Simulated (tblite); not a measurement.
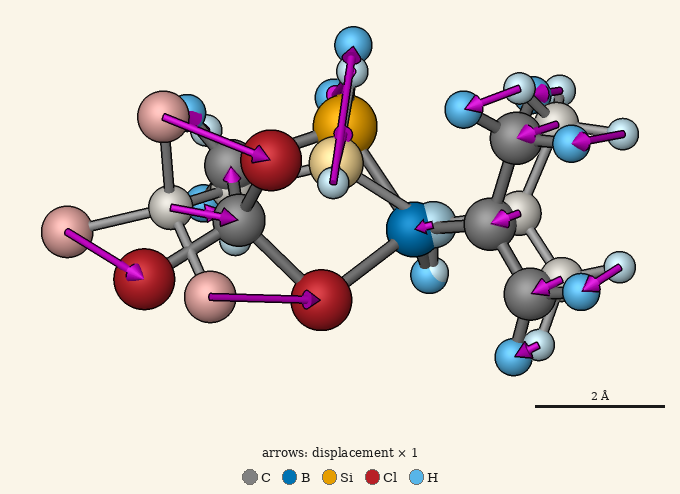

A relaxation of C5H10BCl3Si. The starting structure is drawn faded, the final one solid; purple arrows show the displacements, at their true length. The two geometries are superimposed by the best rigid fit.

A ball-and-stick model, seen face on.

Computed with GFN2-xTB geometry optimisation, gas phase (tblite 0.8.0). 

Q: What did the optimiser do to the structure, and how much energy did it gain?

A: The energy falls by 70.0 kJ/mol in 236 geometry steps. The atom that moves furthest after the best rigid fit is an H atom (2.84 Å). By element the largest moves are H 2.84 Å, Cl 2.02 Å, Si 1.27 Å, C 1.11 Å, B 0.31 Å. Among the contacts that change: B–Cl 4.166 → 2.055 Å, Cl–Si 3.130 → 3.341 Å, C–Si 1.846 → 1.945 Å, Cl–Si 3.142 → 3.067 Å. New bonds form: B–Cl (4.17 → 2.06 Å). Bond angles that change, for instance: B–Si–H 106.2° → 123.0°, B–Si–C 115.1° → 101.0°, B–Si–H 108.9° → 120.9°. Among other motions, torsion angles change about C–Si by about 90°. The run took 6 s on 1 thread of Arm Neoverse N1 (shared host).
